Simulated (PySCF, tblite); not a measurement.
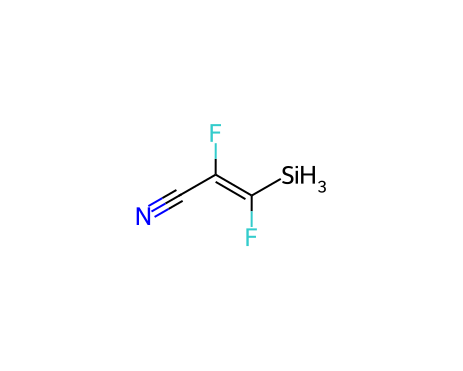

Skeletal drawing of a molecule.

Transcribe the drawing into SMILES.

Answer. N#C/C(F)=C(\F)[SiH3]

What is the molecular formula?

Answer. C3H3F2NSi.

An optimisation with GFN2-xTB gave a structure of which point group?

Answer. Cs.

The parts below concern this one geometry. Atoms keep their numbers from picture to picture. The computed structure is the end point of a GFN2-xTB optimisation. A GFN2-xTB frequency run at this geometry shows a minimum.

### Electronic properties

A GFN2-xTB frequency run at this geometry shows a minimum. Method: PBE0/pcSseg-1, gas phase (PySCF 2.14.0).

Computed properties:

- dipole moment: 4.24 D
- HOMO energy (Kohn–Sham orbital): −8.13 eV
- LUMO energy (Kohn–Sham orbital): −2.01 eV
- HOMO–LUMO gap: 6.12 eV

### Bond orders

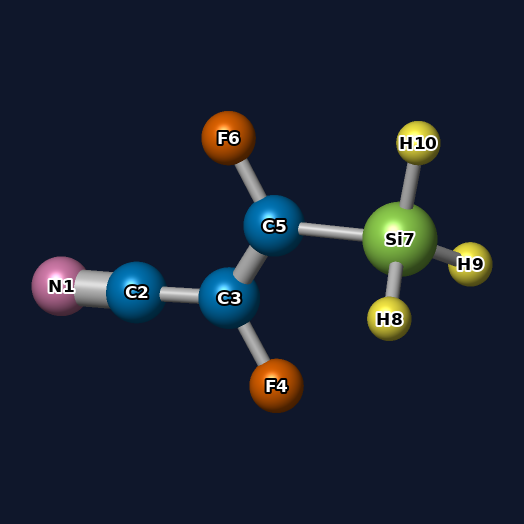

The thickness of each stick grows with its Mayer bond order. A GFN2-xTB frequency run at this geometry shows a minimum. Computed with PBE0/pcSseg-1 (PySCF 2.14.0).

Which bond has the highest Mayer bond order?

Answer. N1–C2, 2.98, at a length of 1.146 Å.

Which bond has the lowest Mayer bond order?

Answer. C5–Si7, 0.84, at 1.909 Å.

List the Mayer bond orders of N1–C2, C2–C3, C3–F4, C3–C5, C5–F6, C5–Si7, Si7–H8, Si7–H10 (one bond of each equivalent set).

```csv
bond,Mayer order,length (Å)
N1–C2,2.98,1.146
C2–C3,1.03,1.414
C3–F4,0.94,1.351
C3–C5,1.60,1.339
C5–F6,0.97,1.341
C5–Si7,0.84,1.909
Si7–H8,0.94,1.460
Si7–H10,0.94,1.458
```

### Charges

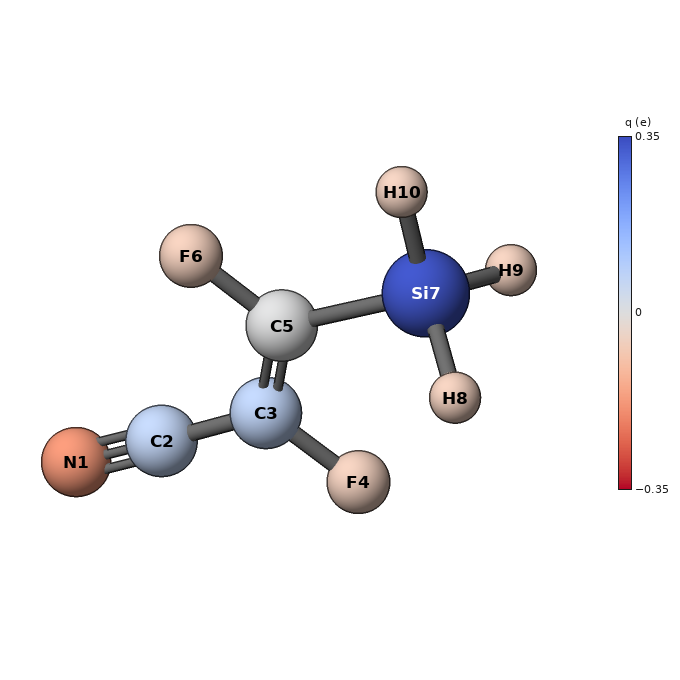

Atoms are coloured by their Hirshfeld charges. A GFN2-xTB frequency run at this geometry shows a minimum. Level of theory: PBE0/pcSseg-1, gas phase (PySCF 2.14.0).

Which atom carries the highest charge (most positive or least negative)?

Answer. Si7 (0.33 e).

And the lowest?

Answer. N1 (−0.18 e).

List the Hirshfeld charges.

```json
{"atom": "N1", "value (e)": "−0.18"}
{"atom": "C2", "value (e)": "0.07"}
{"atom": "C3", "value (e)": "0.07"}
{"atom": "F4", "value (e)": "−0.06"}
{"atom": "C5", "value (e)": "0.00"}
{"atom": "F6", "value (e)": "−0.06"}
{"atom": "Si7", "value (e)": "0.33"}
{"atom": "H8", "value (e)": "−0.06"}
{"atom": "H9", "value (e)": "−0.06"}
{"atom": "H10", "value (e)": "−0.06"}
```

The geometry is semi-empirical. Around Si such bond lengths and angles can be off by a tenth of an ångström or more and by several degrees, and values that hang on the shape move with them.

Wall time with 10 atoms in the input: PBE0/pcSseg-1 NMR shielding in PySCF, 19 s, on one thread of Intel Xeon Platinum 8259CL. Time covers all that its run computed. The hosts were shared with other jobs.
